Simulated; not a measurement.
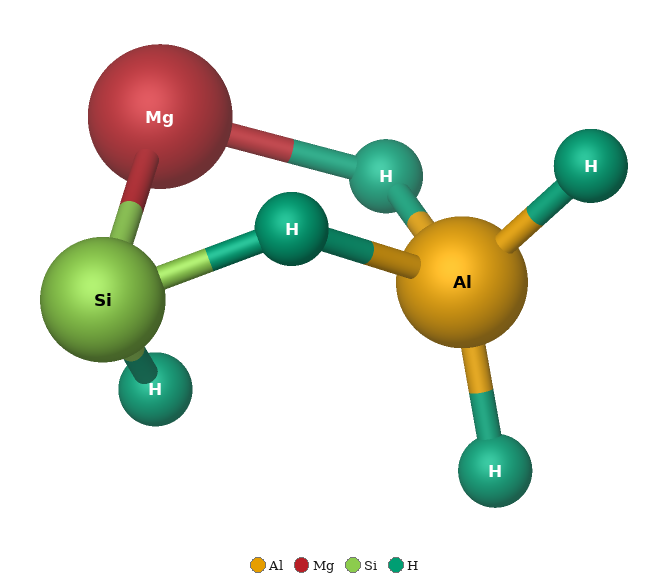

Computed geometry: PBE0-D4/def2-TZVP optimisation. No frequency run is at hand to confirm it as a minimum. Level of theory: RKS PBE-D4/def2-TZVPP.

**Estimate the dispersion correction.**

−19.4 kJ/mol.

Time and hardware: the PBE-D4/def2-TZVPP run behind this (8 atoms in its input) took 2.7 s on 2 threads of Arm Neoverse V1. The host was shared with other jobs. The program was a development build.
